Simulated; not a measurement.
## Molecular dynamics, with input and output: CuSi$_{16}$ (charge +1) (part 1 of 5)

- system: CuSi$_{16}$ (defect cell, 17 atoms in the cell, total charge +1)
- method: DFT PBE-D3(BJ), scalar-relativistic, plane waves, PAW, PAW set soft_1, no spin polarisation

It belongs to a series of runs on one base structure; here: dynamics from the last frame of the run before. Figures and captions count atoms from 1; the log counts them from 0 in places.

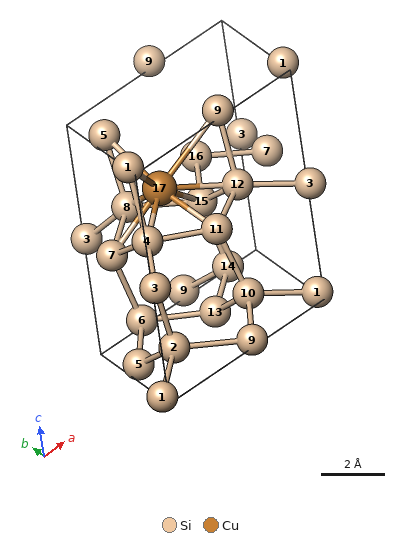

*The starting structure (ball-and-stick view of the cell of the calculation, seen slightly off an axis; atoms are numbered from 1 in the order of the input). An atom can appear more than once, as a periodic image.*

Near neighbours in the periodic cell (some may lie outside the picture): Si has 1 Cu at 2.27 to 3.09 Å and 4 Si at 2.21 to 2.54 Å; Si has 4 Si at 2.24 to 2.53 Å; Cu has 10 Si at 2.27 to 3.09 Å.

Input file
```yaml
accuracy: low
crystal:
  lattice:
    - [0.0, 5.43, 5.43]
    - [5.43, 0.0, 5.43]
    - [5.43, 5.43, 0.0]
  atoms:
    - { symbol: Si, position: [-0.01665058, 0.05436199, 0.0271451] }
    - { symbol: Si, position: [0.14110291, 0.17715358, 0.14321821] }
    - { symbol: Si, position: [0.01861997, 0.00261477, 0.49547013] }
    - { symbol: Si, position: [0.07842724, 0.1826905, 0.63291257] }
    - { symbol: Si, position: [0.04817121, 0.5433449, 0.03289959] }
    - { symbol: Si, position: [0.16316745, 0.70092173, 0.13844012] }
    - { symbol: Si, position: [-0.01209382, 0.54269267, 0.53577651] }
    - { symbol: Si, position: [0.1570247, 0.64821689, 0.64819672] }
    - { symbol: Si, position: [0.54514062, 0.01404811, 0.02730477] }
    - { symbol: Si, position: [0.61741579, 0.16478039, 0.16379619] }
    - { symbol: Si, position: [0.44689313, 0.04749584, 0.54838373] }
    - { symbol: Si, position: [0.64229468, 0.14337813, 0.63247557] }
    - { symbol: Si, position: [0.53725242, 0.52715098, 0.04334124] }
    - { symbol: Si, position: [0.69197688, 0.63720057, 0.14655967] }
    - { symbol: Si, position: [0.54213405, 0.49438873, 0.53009741] }
    - { symbol: Si, position: [0.61532392, 0.67848824, 0.65235992] }
    - { symbol: Cu, position: [0.23420218, 0.28927915, 0.77027786] }
total_charge: 1
basis:
  ecutwfc: 420.0
kpoints:
  mp_grid: { grid: [2, 2, 2] }
hamiltonian:
  xc: pbe
  dispersion: d3bj
  pseudopotentials: { kind: paw, paw: { folder: soft_1 } }
scf:
  occupations: { method: fermi_dirac, width: 0.02 }
  lower_state_search: "off"
md:
  timestep: 2
  n_steps: 230
  ensemble: nvt_nose_hoover
  temperature: 1680.0
  initial_velocities: maxwell_boltzmann
  seed: 216014
  nose_hoover: { tau: 100.0, chain_length: 3 }
```

Launch command:
```bash
dft run input.yaml --threads 1 --pin off --max-ram 3072MiB --backend cpu --events-out ev --progress --plain --runs-dir out
```

The program's output
```
Warning: md: disabling space-group detection — thermal motion breaks the input geometry's symmetry, so no spatial operation reduces the k-mesh or symmetrises the density; time reversal is kept, so that k and −k are solved as one point where they differ and the mesh holds both, and exact exchange and, on two spinor components, a DFT+U term hold to it where the run has them: on two components no moment then forms, and a state that bears one, which a typed moment (crystal.atoms[].spin; refused beside efield: under a hybrid functional) reaches, can lie lower, under hf by electronvolts; crystal.symmetry.detect: false (a key that needs symmetry detection or time reversal refuses this as the deck is read) with time_reversal: false beside it drops time reversal too
Engine: dft, aarch64-unknown-linux-gnu
Pseudopotentials: kind: paw
Pseudopotential: Si, paw, valence charge 4, recommended cutoff 420 eV (normal), [file]
Pseudopotential: Cu, paw, valence charge 19, recommended cutoff 420 eV (normal), [file]
Functional definition: PBE
  parameter kappa = 0.804
  parameter beta = 0.06672455060314922
  exchange = pbe_x(kappa = kappa, mu = beta*pi^2/3)
  correlation = pbe_c(beta = beta)
Crystal: 17 atoms, lattice volume = 320.206 Å³
Basis set: ecut = 420 eV, 6231 PW (Γ), exchange–correlation on 108×108×108 points (8 copies of the dense FFT grid, shifted against one another)
Bands: 58, of which v1, the nominal top of the filled ones, is band 41 counted from 1 (40 counted from 0)
Symmetry: 1 space group operations
k-points: 8
Non-local potential: Si, projectors of the file, l = 0: 2, l = 1: 2, l = 2: 1
Non-local potential: Cu, projectors of the file, l = 0: 3, l = 1: 2, l = 2: 3, l = 3: 1
PAW form: soft (Blöchl's): semilocal exchange-correlation on the pseudo side does not see the compensation charge
PAW one-centre angular grid: Si, 110 points (default); XC on 64 Gauss nodes
PAW one-centre angular grid: Cu, 590 points (default); XC on 64 Gauss nodes
Initial density: superposition of atomic densities (chi_scale 0.1, normalization cell)
Initial wavefunctions: pseudopotential atomic-orbital guess
Functional: x = pbe(κ = 0.804, μ = 0.2195149727645171), c = pbe(β = 0.06672455060314922)
SCF iter   1: F=—  HF=-16808.663737 eV  |F-HF|=—  |Δ(HF+E_count)|=         —  Δρ=5.14e-2  dr2=9.10e0  ethr=3.10e-3  ⟨swp⟩=8.0  Hψ=2392  notcnv=0  defer=31
preconditioner: auto → Resta (q_TF=auto, 2.174 Å⁻¹)  ε∞=6.0  [insulator: Δε(μ)=0.492 eV  Ē_g=7.949 eV  σ=0.020 eV  W_gap=1.00  n_scr=58 (ndim 8)  ℏωp=17.9 eV  f_vac=0.000  D(μ)=0.00/eV (n_scr^D=0)  ε∞_Penn≈6.0]
SCF iter   2: F=—  HF=-16807.467969 eV  |F-HF|=—  |Δ(HF+E_count)|=    1.20e0  Δρ=4.02e-2  dr2=4.16e0  ethr=3.10e-3  ⟨swp⟩=3.0  Hψ=980  notcnv=0  defer=70
SCF iter   3: F=—  HF=-16806.885592 eV  |F-HF|=—  |Δ(HF+E_count)|=   5.82e-1  Δρ=1.59e-2  dr2=7.99e-1  ethr=3.10e-3  ⟨swp⟩=2.0  Hψ=893  notcnv=0  defer=70
SCF iter   4: F=—  HF=-16806.755332 eV  |F-HF|=—  |Δ(HF+E_count)|=   1.30e-1  Δρ=1.01e-2  dr2=2.48e-1  ethr=9.74e-4  ⟨swp⟩=2.2  Hψ=834  notcnv=0  defer=70
SCF iter   5: F=—  HF=-16806.736489 eV  |F-HF|=—  |Δ(HF+E_count)|=   1.88e-2  Δρ=9.94e-4  dr2=4.13e-3  ethr=3.02e-4  ⟨swp⟩=2.0  Hψ=688  notcnv=0  defer=70
SCF iter   6: F=—  HF=-16806.740166 eV  |F-HF|=—  |Δ(HF+E_count)|=   3.68e-3  Δρ=4.42e-4  dr2=6.19e-4  ethr=5.03e-6  ⟨swp⟩=2.5  Hψ=775  notcnv=0  defer=70
SCF iter   7: F=—  HF=-16806.740748 eV  |F-HF|=—  |Δ(HF+E_count)|=   5.82e-4  Δρ=1.22e-4  dr2=3.11e-5  ethr=7.54e-7  ⟨swp⟩=2.0  Hψ=714  notcnv=0  defer=70
SCF iter   8: F=—  HF=-16806.740755 eV  |F-HF|=—  |Δ(HF+E_count)|=   6.93e-6  Δρ=3.14e-5  dr2=2.39e-6  ethr=3.79e-8  ⟨swp⟩=2.0  Hψ=722  notcnv=0  defer=70
SCF iter   9: F=—  HF=-16806.740721 eV  |F-HF|=—  |Δ(HF+E_count)|=   3.43e-5  Δρ=9.64e-6  dr2=2.36e-7  ethr=2.92e-9  ⟨swp⟩=2.6  Hψ=702  notcnv=0  defer=70
SCF iter  10: F=-16806.740721 eV  HF=-16806.740721 eV  |F-HF|=1.27e-9  |Δ(HF+E_count)|=   1.54e-8  Δρ=7.20e-7  dr2=2.58e-9  ethr=2.07e-11  ⟨swp⟩=3.9  Hψ=1735  notcnv=0
SCF 1 converged in 10 iterations: F = -16806.740721 eV  dr2 = 2.58e-9
  greatest PAW one-centre occupation: 1.000 electrons in one spin orbital (limit 2), on the Cu atom at site 16 (counted from 0), in its partial waves of l = 0
md step     0: t =     0.00 fs  T =  1680.0 K  F+E_penalty+E_count = -16806.74072099 eV  E_kin = 3.474509 eV  conserved = -16803.26621222 eV  (10 SCF iters)
Initial density: handed on by an earlier stage of this run
Initial wavefunctions: those handed on with the density
iter 1 solved again at ethr=3.28e-5 eV; its pass at ethr=3.10e-3 eV (dr2=2.69e-2 eV) is discarded
SCF iter   1: F=—  HF=-16806.756236 eV  |F-HF|=—  |Δ(HF+E_count)|=         —  Δρ=2.39e-3  dr2=3.11e-2  ethr=3.28e-5  ⟨swp⟩=6.1  Hψ=2511  notcnv=0  defer=1
preconditioner: auto → Resta (q_TF=auto, 2.174 Å⁻¹)  ε∞=6.4  [insulator: Δε(μ)=0.313 eV  Ē_g=7.653 eV  σ=0.020 eV  W_gap=1.00  n_scr=58 (ndim 8)  ℏωp=17.9 eV  f_vac=0.000  D(μ)=0.01/eV (n_scr^D=0)  ε∞_Penn≈6.4]
SCF iter   2: F=—  HF=-16806.750491 eV  |F-HF|=—  |Δ(HF+E_count)|=   5.75e-3  Δρ=1.28e-3  dr2=7.23e-3  ethr=3.28e-5  ⟨swp⟩=2.5  Hψ=562  notcnv=0
SCF iter   3: F=—  HF=-16806.749220 eV  |F-HF|=—  |Δ(HF+E_count)|=   1.27e-3  Δρ=1.72e-4  dr2=1.84e-4  ethr=8.82e-6  ⟨swp⟩=2.8  Hψ=796  notcnv=0
SCF iter   4: F=—  HF=-16806.749225 eV  |F-HF|=—  |Δ(HF+E_count)|=   5.01e-6  Δρ=1.64e-4  dr2=6.96e-5  ethr=2.25e-7  ⟨swp⟩=2.1  Hψ=732  notcnv=0
SCF iter   5: F=—  HF=-16806.749222 eV  |F-HF|=—  |Δ(HF+E_count)|=   3.23e-6  Δρ=6.32e-5  dr2=1.13e-5  ethr=8.49e-8  ⟨swp⟩=2.0  Hψ=787  notcnv=0
SCF iter   6: F=—  HF=-16806.749181 eV  |F-HF|=—  |Δ(HF+E_count)|=   4.09e-5  Δρ=1.02e-5  dr2=5.54e-7  ethr=1.38e-8  ⟨swp⟩=2.0  Hψ=636  notcnv=0
SCF iter   7: F=—  HF=-16806.749181 eV  |F-HF|=—  |Δ(HF+E_count)|=   2.48e-7  Δρ=2.09e-6  dr2=2.67e-8  ethr=6.76e-10  ⟨swp⟩=2.1  Hψ=688  notcnv=0
SCF iter   8: F=-16806.749181 eV  HF=-16806.749181 eV  |F-HF|=9.71e-10  |Δ(HF+E_count)|=   1.87e-8  Δρ=5.57e-7  dr2=1.25e-9  ethr=2.07e-11  ⟨swp⟩=4.2  Hψ=1415  notcnv=0
SCF 2 converged in 8 iterations: F = -16806.749181 eV  dr2 = 1.25e-9
md step     1: t =     2.00 fs  T =  1683.9 K  F+E_penalty+E_count = -16806.74918118 eV  E_kin = 3.482608 eV  conserved = -16803.26657200 eV  (8 SCF iters)
[... from here on the SCF iterations and repeated set-up lines of each step are left out, up to the last step ...]
md step     2: t =     4.00 fs  T =  1650.4 K  F+E_penalty+E_count = -16806.67954660 eV  E_kin = 3.413313 eV  conserved = -16803.26623363 eV  (8 SCF iters)
md step     3: t =     6.00 fs  T =  1582.8 K  F+E_penalty+E_count = -16806.53856244 eV  E_kin = 3.273430 eV  conserved = -16803.26518631 eV  (8 SCF iters)
md step     4: t =     8.00 fs  T =  1489.5 K  F+E_penalty+E_count = -16806.34381514 eV  E_kin = 3.080479 eV  conserved = -16803.26359195 eV  (8 SCF iters)
md step     5: t =    10.00 fs  T =  1382.9 K  F+E_penalty+E_count = -16806.12118946 eV  E_kin = 2.860151 eV  conserved = -16803.26175385 eV  (4 SCF iters)
md step     6: t =    12.00 fs  T =  1277.3 K  F+E_penalty+E_count = -16805.90011466 eV  E_kin = 2.641605 eV  conserved = -16803.26003867 eV  (4 SCF iters)
md step     7: t =    14.00 fs  T =  1185.5 K  F+E_penalty+E_count = -16805.70773974 eV  E_kin = 2.451711 eV  conserved = -16803.25880029 eV  (4 SCF iters)
md step     8: t =    16.00 fs  T =  1116.8 K  F+E_penalty+E_count = -16805.56344039 eV  E_kin = 2.309646 eV  conserved = -16803.25828823 eV  (4 SCF iters)
md step     9: t =    18.00 fs  T =  1075.0 K  F+E_penalty+E_count = -16805.47510209 eV  E_kin = 2.223279 eV  conserved = -16803.25856827 eV  (5 SCF iters)
md step    10: t =    20.00 fs  T =  1058.1 K  F+E_penalty+E_count = -16805.43825821 eV  E_kin = 2.188344 eV  conserved = -16803.25949334 eV  (7 SCF iters)
md step    11: t =    22.00 fs  T =  1059.3 K  F+E_penalty+E_count = -16805.43848547 eV  E_kin = 2.190815 eV  conserved = -16803.26072404 eV  (4 SCF iters)
md step    12: t =    24.00 fs  T =  1069.6 K  F+E_penalty+E_count = -16805.45668228 eV  E_kin = 2.212090 eV  conserved = -16803.26180458 eV  (4 SCF iters)
md step    13: t =    26.00 fs  T =  1081.0 K  F+E_penalty+E_count = -16805.47598142 eV  E_kin = 2.235749 eV  conserved = -16803.26231491 eV  (4 SCF iters)
md step    14: t =    28.00 fs  T =  1089.6 K  F+E_penalty+E_count = -16805.48796277 eV  E_kin = 2.253563 eV  conserved = -16803.26206459 eV  (4 SCF iters)
md step    15: t =    30.00 fs  T =  1096.7 K  F+E_penalty+E_count = -16805.49535287 eV  E_kin = 2.268091 eV  conserved = -16803.26121787 eV  (5 SCF iters)
md step    16: t =    32.00 fs  T =  1107.4 K  F+E_penalty+E_count = -16805.50958615 eV  E_kin = 2.290329 eV  conserved = -16803.26022819 eV  (4 SCF iters)
md step    17: t =    34.00 fs  T =  1128.2 K  F+E_penalty+E_count = -16805.54417994 eV  E_kin = 2.333329 eV  conserved = -16803.25961253 eV  (4 SCF iters)
md step    18: t =    36.00 fs  T =  1162.8 K  F+E_penalty+E_count = -16805.60718034 eV  E_kin = 2.404911 eV  conserved = -16803.25968867 eV  (4 SCF iters)
md step    19: t =    38.00 fs  T =  1210.2 K  F+E_penalty+E_count = -16805.69639534 eV  E_kin = 2.502982 eV  conserved = -16803.26046718 eV  (4 SCF iters)
md step    20: t =    40.00 fs  T =  1264.4 K  F+E_penalty+E_count = -16805.79902015 eV  E_kin = 2.614977 eV  conserved = -16803.26178810 eV  (8 SCF iters)
md step    21: t =    42.00 fs  T =  1315.4 K  F+E_penalty+E_count = -16805.89426844 eV  E_kin = 2.720425 eV  conserved = -16803.26334475 eV  (5 SCF iters)
md step    22: t =    44.00 fs  T =  1351.9 K  F+E_penalty+E_count = -16805.95839340 eV  E_kin = 2.796027 eV  conserved = -16803.26459571 eV  (5 SCF iters)
md step    23: t =    46.00 fs  T =  1364.8 K  F+E_penalty+E_count = -16805.97210419 eV  E_kin = 2.822704 eV  conserved = -16803.26513676 eV  (5 SCF iters)
md step    24: t =    48.00 fs  T =  1349.8 K  F+E_penalty+E_count = -16805.92663362 eV  E_kin = 2.791567 eV  conserved = -16803.26483301 eV  (5 SCF iters)
md step    25: t =    50.00 fs  T =  1308.5 K  F+E_penalty+E_count = -16805.82590212 eV  E_kin = 2.706123 eV  conserved = -16803.26383251 eV  (5 SCF iters)
md step    26: t =    52.00 fs  T =  1247.7 K  F+E_penalty+E_count = -16805.68452349 eV  E_kin = 2.580451 eV  conserved = -16803.26244805 eV  (4 SCF iters)
md step    27: t =    54.00 fs  T =  1177.2 K  F+E_penalty+E_count = -16805.52315483 eV  E_kin = 2.434711 eV  conserved = -16803.26103799 eV  (4 SCF iters)
md step    28: t =    56.00 fs  T =  1107.2 K  F+E_penalty+E_count = -16805.36309446 eV  E_kin = 2.289885 eV  conserved = -16803.25987803 eV  (4 SCF iters)
md step    29: t =    58.00 fs  T =  1046.1 K  F+E_penalty+E_count = -16805.22197429 eV  E_kin = 2.163526 eV  conserved = -16803.25910511 eV  (4 SCF iters)
md step    30: t =    60.00 fs  T =   999.7 K  F+E_penalty+E_count = -16805.11150223 eV  E_kin = 2.067475 eV  conserved = -16803.25872695 eV  (8 SCF iters)
md step    31: t =    62.00 fs  T =   970.7 K  F+E_penalty+E_count = -16805.03721070 eV  E_kin = 2.007546 eV  conserved = -16803.25866645 eV  (4 SCF iters)
md step    32: t =    64.00 fs  T =   959.6 K  F+E_penalty+E_count = -16804.99957310 eV  E_kin = 1.984572 eV  conserved = -16803.25880794 eV  (5 SCF iters)
md step    33: t =    66.00 fs  T =   965.1 K  F+E_penalty+E_count = -16804.99570148 eV  E_kin = 1.996029 eV  conserved = -16803.25904687 eV  (5 SCF iters)
md step    34: t =    68.00 fs  T =   985.2 K  F+E_penalty+E_count = -16805.02091027 eV  E_kin = 2.037562 eV  conserved = -16803.25931320 eV  (5 SCF iters)
md step    35: t =    70.00 fs  T =  1017.4 K  F+E_penalty+E_count = -16805.06982495 eV  E_kin = 2.104086 eV  conserved = -16803.25955478 eV  (4 SCF iters)
md step    36: t =    72.00 fs  T =  1059.0 K  F+E_penalty+E_count = -16805.13695549 eV  E_kin = 2.190204 eV  conserved = -16803.25989092 eV  (5 SCF iters)
md step    37: t =    74.00 fs  T =  1107.0 K  F+E_penalty+E_count = -16805.21568345 eV  E_kin = 2.289524 eV  conserved = -16803.26025622 eV  (6 SCF iters)
md step    38: t =    76.00 fs  T =  1158.0 K  F+E_penalty+E_count = -16805.29864919 eV  E_kin = 2.394891 eV  conserved = -16803.26054528 eV  (6 SCF iters)
md step    39: t =    78.00 fs  T =  1208.3 K  F+E_penalty+E_count = -16805.37877453 eV  E_kin = 2.499017 eV  conserved = -16803.26099180 eV  (6 SCF iters)
md step    40: t =    80.00 fs  T =  1253.5 K  F+E_penalty+E_count = -16805.44679489 eV  E_kin = 2.592494 eV  conserved = -16803.26166406 eV  (9 SCF iters)
md step    41: t =    82.00 fs  T =  1288.0 K  F+E_penalty+E_count = -16805.49102878 eV  E_kin = 2.663788 eV  conserved = -16803.26222340 eV  (5 SCF iters)
md step    42: t =    84.00 fs  T =  1306.7 K  F+E_penalty+E_count = -16805.50130525 eV  E_kin = 2.702526 eV  conserved = -16803.26255052 eV  (5 SCF iters)
md step    43: t =    86.00 fs  T =  1306.5 K  F+E_penalty+E_count = -16805.47131028 eV  E_kin = 2.702128 eV  conserved = -16803.26249491 eV  (5 SCF iters)
automatic band count: iteration 1 solves 52 bands in place of 58: the levels show a gap, and the empty bands left out lie too high to hold charge; the band table lists the bands solved (type scf.n_extra_bands for more)
preconditioner: auto → Resta (q_TF=auto, 2.174 Å⁻¹)  ε∞=7.9  [insulator: Δε(μ)=0.187 eV  Ē_g=6.820 eV  σ=0.020 eV  W_gap=0.98  n_scr=58 (ndim 8)  ℏωp=17.9 eV  f_vac=0.000  D(μ)=0.33/eV (n_scr^D=0)  ε∞_Penn≈7.9]
WARN: dispersion: an atom stands within reach of a switch of its C6 between two reference coordination numbers of its element: through that C6 alone, e_disp changes by 0.025 eV or more while the distances to its neighbours run over a stretch of 0.05 Å that contains this geometry (sites counted from 0 in the run's list of atoms or, in a supercell that it derives, in that cell's: here a list of 17) — site 8 (Si): coordination number 3.776 (about 3.56 to 3.99 with every neighbour 0.05 Å farther or nearer), switch near 3.404 between the references 3.868 (weight 0.94) and 2.941 (weight 0.06), e_disp changing by some 0.03 eV. This is how the published method behaves, and the energy and the forces stay consistent. Where you compare this geometry's total energy with another's, compare their components.e_disp too, and, where the geometries are yours to choose, keep both on one side of the switch, which a site's coordination number tells: a relaxation that ends in reach of it can search the other side under relax
[...]
SCF iter   7: F=—  HF=-16802.925257 eV  |F-HF|=—  |Δ(HF+E_count)|=   3.32e-5  Δρ=8.95e-6  dr2=2.90e-7  ethr=2.57e-9  ⟨swp⟩=2.5  Hψ=755  notcnv=0
SCF iter   8: F=—  HF=-16802.925257 eV  |F-HF|=—  |Δ(HF+E_count)|=   9.44e-9  Δρ=3.36e-6  dr2=3.64e-8  ethr=3.53e-10  ⟨swp⟩=2.1  Hψ=670  notcnv=0
SCF iter   9: F=-16802.925257 eV  HF=-16802.925257 eV  |F-HF|=1.84e-9  |Δ(HF+E_count)|=   9.79e-9  Δρ=5.67e-7  dr2=1.66e-9  ethr=2.07e-11  ⟨swp⟩=4.6  Hψ=1447  notcnv=0
WARN: dispersion: an atom stands within reach of a switch of its C6 between two reference coordination numbers of its element: through that C6 alone, e_disp changes by 0.025 eV or more while the distances to its neighbours run over a stretch of 0.05 Å that contains this geometry (sites counted from 0 in the run's list of atoms or, in a supercell that it derives, in that cell's: here a list of 17) — site 12 (Si): coordination number 3.699 (about 3.52 to 3.88 with every neighbour 0.05 Å farther or nearer), switch near 3.404 between the references 3.868 (weight 0.90) and 2.941 (weight 0.10), e_disp changing by some 0.03 eV. This is how the published method behaves, and the energy and the forces stay consistent. Where you compare this geometry's total energy with another's, compare their components.e_disp too, and, where the geometries are yours to choose, keep both on one side of the switch, which a site's coordination number tells: a relaxation that ends in reach of it can search the other side under relax.adjacent_minimum: search, except where no move that the cell, the constraints and the symmetry allow carries the atom there
SCF 231 converged in 9 iterations: F = -16802.925257 eV  dr2 = 1.66e-9
md step   230: t =   460.00 fs  T =  1534.4 K  F+E_penalty+E_count = -16802.92525692 eV  E_kin = 3.173422 eV  conserved = -16803.24657944 eV  (9 SCF iters)
```

Time and hardware: the PBE-D3(BJ) dynamics run behind this (17 atoms in its input) took 24 min on one thread of Arm Neoverse V1, with a peak memory of 0.66 GiB. The host was shared with other jobs. The program was a development build.
